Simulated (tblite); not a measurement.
# Molecular dynamics of C4H5F3O2 (part 1 of 2)

C4H5F3O2 (2,2,2-trifluoroethyl acetate), SMILES CC(=O)OCC(F)(F)F, computed with GFN2-xTB Langevin dynamics, gas phase (tblite 0.8.0).

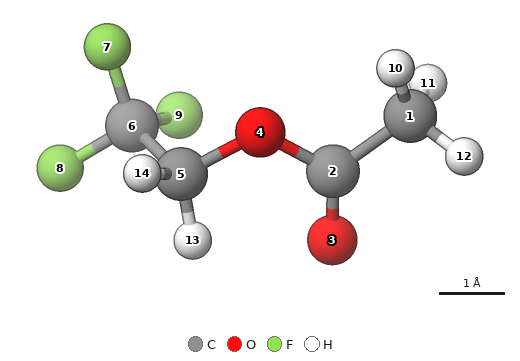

**Figure 1.** The input geometry (ball-and-stick view, seen at a tilt; atoms are numbered from 1 in the order of the input). Bond lengths as drawn: C–C 1.50 to 1.53 Å, C–F 1.34 Å, C–H 1.08 to 1.10 Å and C–O 1.20 to 1.41 Å.

## Input file
```
{"job": {"kind": "md", "xc": "GFN2-xTB", "basis": "xTB", "temperature": 200, "steps": 2000, "every": 50}, "charge": 0, "multiplicity": 1}
C      2.421786     0.188620    -0.007490
C      1.108601    -0.453224    -0.328276
O      0.865736    -1.160428    -1.262516
O      0.181251    -0.126933     0.611366
C     -1.134215    -0.587591     0.403718
C     -2.025599     0.575213    -0.033428
F     -2.178589     1.487177     0.932846
F     -3.252428     0.143048    -0.355451
F     -1.537433     1.214850    -1.098770
H      2.443689     0.506270     1.029717
H      2.542988     1.058106    -0.651530
H      3.229126    -0.506389    -0.220572
H     -1.145342    -1.350474    -0.386078
H     -1.520251    -0.988717     1.344299
```

The first line tells a small driver script what to run in tblite; the rest is the geometry in Å.

Hardware: 1 CPU thread, shared host.

Command:
```bash
OMP_NUM_THREADS=1 python <driver script> task.json out
```

## What the program printed
```
t/fs     T/K      E/eV
    0.0   154.9   -910.51790
   25.0   127.8   -910.36927
   50.0    84.7   -910.24942
   75.0   142.6   -910.35108
  100.0   168.7   -910.37328
  125.0   123.2   -910.22070
  150.0   135.3   -910.26335
  175.0   151.8   -910.32637
  200.0   119.8   -910.21791
  225.0   183.0   -910.23997
  250.0   229.7   -910.20614
  275.0   179.4   -910.11049
  300.0   186.9   -910.22305
  325.0   160.0   -910.31669
  350.0   175.9   -910.34379
  375.0   194.5   -910.33508
  400.0   156.3   -910.25621
  425.0   175.7   -910.23805
  450.0   181.5   -910.31273
  475.0   131.3   -910.22859
  500.0   146.7   -910.18294
  525.0   114.4   -910.21151
  550.0   180.5   -910.22721
  575.0   203.8   -910.20680
  600.0   230.3   -910.21118
  625.0   224.8   -910.15619
  650.0   206.5   -910.12283
  675.0   165.0   -910.12355
  700.0   202.1   -910.20838
  725.0   170.2   -910.15852
  750.0   188.3   -910.15522
  775.0   187.0   -910.19591
  800.0   328.1   -910.33269
  825.0   170.4   -910.15693
  850.0   188.1   -910.18516
  875.0   155.5   -910.24691
  900.0   118.8   -910.22754
  925.0   139.6   -910.28173
  950.0   152.0   -910.32055
  975.0   180.1   -910.32124
 1000.0   222.0   -910.36489
```

## Trajectory as extended XYZ (Å, eV, eV/Å), 33 of the 41 frames kept, from step=0 to step=40
```
14
Properties=species:S:1:pos:R:3:forces:R:3 step=0 time_fs=0.0 energy=-910.51790 temperature=154.9
C     2.4218    0.1886   -0.0075   -0.0002  -0.0004   0.0006
C     1.1086   -0.4532   -0.3283   -0.0014   0.0013   0.0008
O     0.8657   -1.1604   -1.2625   -0.0022   0.0004   0.0036
O     0.1813   -0.1269    0.6114   -0.0014   0.0011  -0.0005
C    -1.1342   -0.5876    0.4037   -0.0019  -0.0005  -0.0026
C    -2.0256    0.5752   -0.0334   -0.0011   0.0011   0.0027
F    -2.1786    1.4872    0.9328    0.0001   0.0090   0.0007
F    -3.2524    0.1430   -0.3555    0.0017  -0.0031  -0.0015
F    -1.5374    1.2148   -1.0988    0.0016  -0.0027   0.0015
H     2.4437    0.5063    1.0297    0.0005  -0.0020   0.0001
H     2.5430    1.0581   -0.6515    0.0008   0.0001   0.0009
H     3.2291   -0.5064   -0.2206    0.0030   0.0026  -0.0026
H    -1.1453   -1.3505   -0.3861   -0.0023  -0.0043  -0.0007
H    -1.5203   -0.9887    1.3443    0.0027  -0.0025  -0.0031
14
Properties=species:S:1:pos:R:3:forces:R:3 step=1 time_fs=25.0 energy=-910.36927 temperature=127.8
C     2.3747    0.1970   -0.0097   -0.7502  -0.3111   0.5019
C     1.0430   -0.4482   -0.2989    1.2762   1.3504   0.6171
O     0.8014   -1.0680   -1.2747   -0.5429  -0.9634  -1.1165
O     0.1678   -0.1602    0.6722   -0.6081  -0.1081  -0.1723
C    -1.1401   -0.6078    0.3925   -0.5505   0.5460   0.5683
C    -2.0346    0.5749   -0.0727    0.1233  -0.2461   0.9653
F    -2.1811    1.4780    0.9319    0.4158  -0.0812  -0.4350
F    -3.2884    0.1741   -0.3042    0.0797  -0.2001  -0.4544
F    -1.5500    1.1947   -1.1358   -0.1533   0.1316  -0.0498
H     2.4144    0.4883    1.0375    0.1016   0.1855  -0.1928
H     2.4996    1.0188   -0.6905    0.0665   0.4232  -0.0622
H     3.1026   -0.5423   -0.2352    0.8638  -0.4723  -0.1071
H    -1.1030   -1.3949   -0.3690   -0.1951   0.0451   0.0328
H    -1.5581   -0.9264    1.3505   -0.1266  -0.2994  -0.0950
14
Properties=species:S:1:pos:R:3:forces:R:3 step=2 time_fs=50.0 energy=-910.24942 temperature=84.7
C     2.3692    0.2383    0.0332   -1.6661  -0.1452  -0.1404
C     1.0220   -0.3948   -0.3319   -0.9817  -0.9615  -1.2437
O     0.7024   -1.0382   -1.3245    1.2019   1.2088   1.5227
O     0.0869   -0.1818    0.6425    0.0742  -0.0458   0.1435
C    -1.2522   -0.6564    0.4497    0.5965   0.8862  -0.9111
C    -2.1162    0.5754    0.0372    0.6764  -0.2863  -0.8615
F    -2.1190    1.5612    0.9257   -0.4879  -0.2670   0.2447
F    -3.3405    0.1836   -0.3186   -0.4467   0.0714   0.7663
F    -1.6653    1.1542   -1.1060    0.4430  -0.2556   0.3365
H     2.3020    0.5939    1.0667    0.0816   0.1340  -0.4598
H     2.5676    1.0194   -0.7037   -0.0087   0.0018   0.3352
H     3.1180   -0.5122   -0.0533    0.5927  -0.5186  -0.0870
H    -1.2962   -1.3193   -0.4439    0.1384   0.0142   0.5459
H    -1.5607   -1.1325    1.3813   -0.2136   0.1636  -0.1912
14
Properties=species:S:1:pos:R:3:forces:R:3 step=4 time_fs=100.0 energy=-910.37328 temperature=168.7
C     2.3002    0.2902   -0.0484   -0.4309  -0.6190  -0.3886
C     0.9663   -0.3234   -0.3864   -0.2907  -0.5660  -0.2155
O     0.6725   -0.9377   -1.3755    0.3523   0.1926   0.0411
O     0.0519   -0.1626    0.6158    1.1864   0.0702   0.2143
C    -1.2292   -0.6795    0.4329   -0.2032   0.7849   0.0780
C    -2.1118    0.5239    0.0762   -0.4781  -0.3002  -0.4148
F    -2.1103    1.5204    0.9750    0.3849  -0.3324  -0.0920
F    -3.3819    0.1230   -0.0025   -0.5637  -0.1197  -0.0768
F    -1.8067    1.0500   -1.1050    0.1688   0.2365  -0.1369
H     2.2003    0.8068    0.8835    0.1343   0.4003   0.3147
H     2.5848    0.9218   -0.8801    0.0477   0.2823   0.0442
H     3.0647   -0.4874    0.0259   -0.2163   0.0124   0.0356
H    -1.2774   -1.5002   -0.3024    0.0014   0.4689   0.0048
H    -1.5922   -0.9839    1.3980   -0.0929  -0.5110   0.5918
14
Properties=species:S:1:pos:R:3:forces:R:3 step=5 time_fs=125.0 energy=-910.22070 temperature=123.2
C     2.2866    0.2757   -0.0796    0.0022   0.3263  -0.7553
C     0.9523   -0.3476   -0.3896   -0.2117  -1.1064  -1.9548
O     0.6146   -0.9309   -1.4254    0.8242   1.3998   2.5070
O     0.1448   -0.1952    0.6807   -0.0445   0.3012   0.2352
C    -1.1601   -0.6481    0.5324   -0.7002  -0.3598  -0.9499
C    -2.1323    0.4555    0.1141   -0.0709   0.7796  -1.1898
F    -1.9932    1.4594    0.9838   -0.7254   0.0326  -0.0279
F    -3.4195    0.0087    0.0409    1.0629   0.4609   0.4840
F    -1.9134    1.0402   -1.1266    0.0329  -0.8483   1.2502
H     2.2121    0.8991    0.8243    0.0582  -0.2601  -0.5353
H     2.5825    0.8571   -0.9849   -0.1056  -0.2609   0.8095
H     3.0374   -0.5024    0.0588   -0.1002   0.0473   0.0255
H    -1.1490   -1.3991   -0.2464   -0.1919  -0.5094  -0.5404
H    -1.5802   -1.0892    1.4227    0.1701  -0.0027   0.6417
14
Properties=species:S:1:pos:R:3:forces:R:3 step=6 time_fs=150.0 energy=-910.26335 temperature=135.3
C     2.3217    0.2272   -0.1731   -0.1948  -0.7933   0.2159
C     0.9610   -0.3653   -0.4178    0.5040   1.2785   1.2369
O     0.5757   -0.8932   -1.3851   -0.3567  -1.4423  -2.9390
O     0.1329   -0.2359    0.6272   -0.0003   0.5921   1.7223
C    -1.1802   -0.6941    0.4896   -0.1330  -0.9844   0.4958
C    -2.1245    0.4046    0.1209    0.6474   1.7308  -0.3175
F    -2.0145    1.4270    0.9991   -0.0670  -0.0526   0.1910
F    -3.3564   -0.0038    0.1576   -1.4586  -0.5323   0.0723
F    -1.9577    1.0041   -1.0739    0.2685  -0.4210  -0.0346
H     2.3043    0.8622    0.7098    0.1094  -0.0779  -0.1597
H     2.6680    0.7479   -1.0642   -0.0434  -0.0684   0.1773
H     2.9411   -0.6724   -0.0061    0.1115   0.6076   0.0098
H    -1.2203   -1.4969   -0.2500   -0.0615  -0.0771  -0.2491
H    -1.5937   -1.0828    1.4563    0.6744   0.2404  -0.4215
14
Properties=species:S:1:pos:R:3:forces:R:3 step=8 time_fs=200.0 energy=-910.21791 temperature=119.8
C     2.4208    0.0231   -0.1510   -1.6434   1.3852   0.5307
C     0.9822   -0.3972   -0.5270   -0.1651  -0.8892  -0.6175
O     0.6104   -0.8843   -1.5788    0.6656   0.8333   1.7181
O     0.1442   -0.2409    0.5565    0.1242  -0.8379  -0.3377
C    -1.1954   -0.7859    0.5213    1.2905   0.8801  -1.0926
C    -2.0991    0.3869    0.2377   -0.9292  -0.7582  -1.0924
F    -1.9885    1.3898    1.0597    0.0221   0.6538   0.6668
F    -3.3760   -0.0573    0.2523   -0.2732   0.1837   0.3344
F    -1.9393    0.8564   -1.0068    0.2821   0.1931  -0.0127
H     2.3885    0.5716    0.8212   -0.0594  -0.6689  -0.5534
H     2.7622    0.7686   -0.8705    0.1092  -0.4251  -0.2009
H     3.0742   -0.8207   -0.0802    0.1648  -0.3340  -0.1697
H    -1.3608   -1.5046   -0.2896    0.3844   0.0055  -0.1045
H    -1.4428   -1.2373    1.4515    0.0274  -0.2214   0.9316
14
Properties=species:S:1:pos:R:3:forces:R:3 step=9 time_fs=225.0 energy=-910.23997 temperature=183.0
C     2.3586   -0.0989   -0.1895    0.9244   0.2324  -1.5491
C     0.9522   -0.4426   -0.5549    1.4746   0.0597   0.4887
O     0.6203   -0.8486   -1.6188   -0.6755  -0.2603  -0.7376
O     0.2113   -0.3449    0.5308   -1.7128  -0.3186   0.3850
C    -1.1264   -0.8392    0.4202    0.0692   1.6038  -0.5311
C    -2.1166    0.3330    0.1816    0.2190  -0.1428  -0.0866
F    -1.9834    1.3637    1.0108    0.2983  -0.0142   0.4910
F    -3.3988   -0.0473    0.2945    0.1601  -0.2599  -0.1480
F    -1.9368    0.8425   -1.0295   -0.1487   0.0371  -0.5189
H     2.5635    0.3216    0.7602   -0.3988   0.1722   0.9661
H     2.6945    0.6385   -0.9350    0.1519  -0.3487   0.0735
H     2.9425   -1.0161   -0.3116    0.0429   0.2111  -0.0610
H    -1.2424   -1.5430   -0.3936    0.1148  -0.1489  -0.4130
H    -1.3389   -1.2807    1.3393   -0.5192  -0.8230   1.6411
14
Properties=species:S:1:pos:R:3:forces:R:3 step=10 time_fs=250.0 energy=-910.20614 temperature=229.7
C     2.4371   -0.2216   -0.2475   -0.2398  -0.4864   0.1953
C     1.0181   -0.5561   -0.5805   -1.1379   0.1630   1.0144
O     0.5125   -0.8645   -1.6165    0.6919   0.0368   0.0052
O     0.1821   -0.4739    0.5806    1.7067   0.3697  -1.0176
C    -1.1241   -0.8161    0.3590   -1.2781  -0.6071   0.4936
C    -2.1298    0.3591    0.1330    1.9149   0.1976   0.3543
F    -1.9744    1.3776    1.0387   -0.0474  -0.6646  -0.7954
F    -3.3369   -0.1159    0.3035   -0.9436   0.0224  -0.2940
F    -1.9679    0.8770   -1.1023   -0.4860   0.0115   0.6308
H     2.5241    0.1820    0.7391   -0.3061   0.2255   0.7073
H     2.7967    0.5452   -0.9142    0.2704  -0.2232  -0.5195
H     3.0360   -1.1444   -0.2286   -0.1222   0.3919  -0.5328
H    -1.1905   -1.4780   -0.5281   -0.1850   0.2359   0.1391
H    -1.4903   -1.3745    1.2524    0.1621   0.3269  -0.3806
14
Properties=species:S:1:pos:R:3:forces:R:3 step=11 time_fs=275.0 energy=-910.11049 temperature=179.4
C     2.3959   -0.2856   -0.3516    0.3061   0.9257   2.7175
C     0.9887   -0.5975   -0.5843   -1.8522  -0.8173  -1.0467
O     0.5403   -0.9189   -1.6631   -0.0104   0.3264   1.2182
O     0.1800   -0.5670    0.5731    2.0790   0.8376  -0.6581
C    -1.1511   -0.8201    0.4334   -1.2580  -1.0120   0.0440
C    -2.1005    0.3801    0.1552    0.4300  -1.1240   0.2195
F    -1.9953    1.3581    1.0153    0.1722   0.7802   1.1325
F    -3.3320   -0.1098    0.2324   -0.9602  -0.2936   0.2953
F    -2.0380    0.9474   -1.0251    0.5940   0.1449  -1.1359
H     2.4812    0.0596    0.7170    0.0188  -0.2686  -0.7476
H     2.7124    0.5589   -0.9462    0.2247  -0.3183  -0.4912
H     2.9895   -1.1861   -0.4088    0.2336   0.0437  -0.5429
H    -1.2830   -1.5062   -0.4130   -0.2531  -0.0658  -0.2338
H    -1.5140   -1.3697    1.3592    0.2755   0.8410  -0.7709
14
Properties=species:S:1:pos:R:3:forces:R:3 step=12 time_fs=300.0 energy=-910.22305 temperature=186.9
C     2.3498   -0.2809   -0.3133    0.3584   1.0274   0.0758
C     0.9428   -0.6378   -0.6378   -0.0673   0.2747   1.1782
O     0.5506   -0.9361   -1.7085   -0.6981  -0.5356  -1.3909
O     0.1645   -0.5560    0.4601   -0.2116   0.2459   0.8785
C    -1.2205   -0.8563    0.4764    0.2379   0.7008  -0.1423
C    -2.1121    0.3927    0.1362   -0.5720  -1.3856   1.4594
F    -1.9296    1.3507    1.0761   -0.2621  -0.4156  -0.5523
F    -3.4303   -0.0592    0.2552    1.1824   0.7513  -0.1775
F    -1.9678    0.9341   -1.0363    0.0638   0.1332  -0.4571
H     2.5804   -0.0617    0.7435   -0.4655  -0.1711  -0.5394
H     2.5289    0.6366   -0.9228    0.2944  -0.7136   0.4114
H     2.9547   -1.1059   -0.6532    0.4051   0.0127  -0.2017
H    -1.4283   -1.6980   -0.1757   -0.2565  -0.0059  -0.3985
H    -1.4555   -1.1256    1.5147   -0.0090   0.0814  -0.1437
14
Properties=species:S:1:pos:R:3:forces:R:3 step=14 time_fs=350.0 energy=-910.34379 temperature=175.9
C     2.3316   -0.3606   -0.3996   -0.1649  -0.6202   1.3276
C     0.8781   -0.6462   -0.6542    0.9927  -0.0649  -0.4913
O     0.4530   -1.0259   -1.7019   -0.4922  -0.2834  -0.4163
O     0.1422   -0.4434    0.4329   -0.1300   0.0109   0.7766
C    -1.2023   -0.8288    0.3946   -0.3185  -0.8056   0.0095
C    -2.1022    0.3820    0.2806    0.3182  -0.4269  -0.3763
F    -1.8664    1.2915    1.2222   -0.4042   0.0431   0.0905
F    -3.3845   -0.0082    0.2948   -0.0627   0.3929   0.2776
F    -1.8685    0.9440   -0.8946   -0.2266   0.7592  -0.5177
H     2.5525   -0.4595    0.6913   -0.1106  -0.1193  -0.8794
H     2.5054    0.6577   -0.6454    0.3207   0.7872  -0.4219
H     2.9323   -1.0343   -1.0068    0.0209   0.2032   0.1109
H    -1.4085   -1.4682   -0.5091    0.1932   0.3075   0.7080
H    -1.4380   -1.3271    1.3439    0.0643  -0.1835  -0.1979
14
Properties=species:S:1:pos:R:3:forces:R:3 step=15 time_fs=375.0 energy=-910.33508 temperature=194.5
C     2.3717   -0.3805   -0.4703   -0.9107   0.4896   0.5515
C     0.9000   -0.6639   -0.7212    1.0261   0.3098   1.3320
O     0.3768   -1.0793   -1.6893   -0.3244  -0.5795  -1.8868
O     0.1901   -0.4747    0.4144    0.2297   0.0728   0.7298
C    -1.1482   -0.8919    0.4051   -0.3694   0.5906   0.2972
C    -2.0746    0.3634    0.3032    0.7890  -0.0561  -0.1995
F    -1.8182    1.2322    1.2970   -0.2055  -0.2106  -0.2563
F    -3.3375   -0.0268    0.3979   -0.3451   0.1876  -0.0304
F    -1.9353    1.0736   -0.8597   -0.0700  -0.7714   0.9342
H     2.5486   -0.5338    0.6117    0.1633  -0.1525  -0.7599
H     2.5683    0.6765   -0.6684   -0.0374  -0.1441  -0.0919
H     2.9582   -0.9840   -1.1432    0.2257  -0.1600   0.1172
H    -1.3293   -1.5100   -0.4819   -0.1173  -0.1212   0.0678
H    -1.3378   -1.4403    1.3669   -0.0540   0.5449  -0.8050
14
Properties=species:S:1:pos:R:3:forces:R:3 step=16 time_fs=400.0 energy=-910.25621 temperature=156.3
C     2.4048   -0.3680   -0.5709   -1.0484   1.0628  -1.0052
C     0.9311   -0.7153   -0.7226   -0.3401  -0.0478  -1.7464
O     0.3834   -1.0723   -1.7662    1.0139   0.6959   2.5358
O     0.2870   -0.5421    0.4754   -0.3376  -0.0339  -1.0262
C    -1.1015   -0.8092    0.4358    0.0614  -1.1916   0.0921
C    -2.0109    0.3829    0.3368   -0.0652   0.2899   0.3682
F    -1.7486    1.1736    1.3797   -0.0535   0.7471   0.1032
F    -3.2906    0.0255    0.4546   -0.4079  -0.4638   0.2487
F    -1.9789    1.0836   -0.7750    0.5495   0.5164  -0.4973
H     2.6770   -0.6185    0.4165    0.5592  -0.3076   0.9016
H     2.5427    0.7451   -0.6982   -0.2427  -1.0985   0.0544
H     2.9698   -0.8777   -1.3437    0.0697  -0.0053   0.1282
H    -1.3070   -1.4789   -0.4159   -0.0466  -0.0263   0.1589
H    -1.3987   -1.2617    1.4006    0.2883  -0.1372  -0.3160
14
Properties=species:S:1:pos:R:3:forces:R:3 step=18 time_fs=450.0 energy=-910.31273 temperature=181.5
C     2.4273   -0.2517   -0.6124    0.5877  -1.6970   0.4056
C     0.9869   -0.6203   -0.7706    0.4321  -0.2321  -0.2385
O     0.4666   -1.0546   -1.7589   -0.0479   0.1781   0.2135
O     0.3641   -0.4711    0.4187   -0.8002   0.0705   0.1519
C    -1.0053   -0.8280    0.4452   -0.0717  -0.2762   0.0494
C    -1.9557    0.3388    0.5537    0.2076   1.3622  -0.3828
F    -1.7004    1.1933    1.5421    0.0094  -0.0434   0.2989
F    -3.2338   -0.0402    0.6888    0.3830  -0.0095  -0.2118
F    -1.8448    1.1012   -0.5858   -0.3913  -0.5018   0.6262
H     2.7866   -0.5972    0.3775   -0.2359   0.0072  -0.5024
H     2.5683    0.7860   -0.6039    0.0552   1.4347  -0.2644
H     3.0289   -0.7283   -1.4034   -0.3108   0.3175   0.2850
H    -1.2934   -1.2103   -0.5262    0.1183  -0.7252  -0.5423
H    -1.1928   -1.5697    1.2248    0.0645   0.1149   0.1116
14
Properties=species:S:1:pos:R:3:forces:R:3 step=19 time_fs=475.0 energy=-910.22859 temperature=131.3
C     2.4448   -0.1971   -0.5720    1.5072   0.6522   1.0121
C     1.0682   -0.6343   -0.7617   -2.1363  -0.4168  -0.8607
O     0.5042   -1.0075   -1.7578    0.6703  -0.0605   0.0679
O     0.3370   -0.4950    0.3883    1.3392   0.1914   0.7360
C    -0.9938   -0.8729    0.4752    0.0639   0.6902  -0.0702
C    -1.8893    0.3398    0.5687    0.3824   1.3091   0.4354
F    -1.6540    1.1527    1.6435    0.3486  -0.2459  -0.8040
F    -3.1238   -0.0355    0.7327   -1.6182  -0.6004   0.0700
F    -1.8716    1.0859   -0.5553    0.3000   0.0129   0.5282
H     2.7157   -0.3204    0.4968   -0.1032  -0.1291  -0.5360
H     2.4818    0.9018   -0.7151    0.0451  -0.5655  -0.2993
H     3.2026   -0.7072   -1.1975   -0.7372   0.3701   0.1741
H    -1.3548   -1.3343   -0.4229    0.0306  -0.8537  -0.6922
H    -1.1271   -1.4649    1.3688   -0.0925  -0.3540   0.2387
14
Properties=species:S:1:pos:R:3:forces:R:3 step=20 time_fs=500.0 energy=-910.18294 temperature=146.7
C     2.4247   -0.1614   -0.5544    0.7864   0.7779   0.4296
C     0.9986   -0.5774   -0.7385    1.3732   0.2271   1.6339
O     0.5704   -1.0351   -1.7392   -1.2249  -0.2493  -0.4638
O     0.3546   -0.4925    0.5015    0.4486   0.1089  -1.5382
C    -0.9763   -0.8735    0.5036   -1.0064   0.0804   0.1032
C    -1.9421    0.3364    0.5401    1.0516   0.2437   1.4607
F    -1.5256    1.1302    1.5974   -0.8457  -0.7000  -0.1233
F    -3.2074   -0.0913    0.7496    0.7324   0.6368  -0.1990
F    -1.8639    1.1862   -0.4541   -0.4799  -0.1331  -1.0016
H     2.7159   -0.2208    0.4882   -0.1844  -0.1545   0.2853
H     2.6084    0.9050   -0.8050   -0.3278  -0.6872  -0.2708
H     3.1139   -0.8028   -1.1108   -0.3646   0.2453  -0.2094
H    -1.2045   -1.4852   -0.3785   -0.0763  -0.1104   0.1007
H    -1.1937   -1.3749    1.4558    0.1177  -0.2855  -0.2074
```

The tblite run behind this (14 atoms in its input) took 34 s (wall time) on one thread of Intel Xeon at 2.5 GHz, with a peak memory of 0.18 GiB. The machine was shared with other jobs.
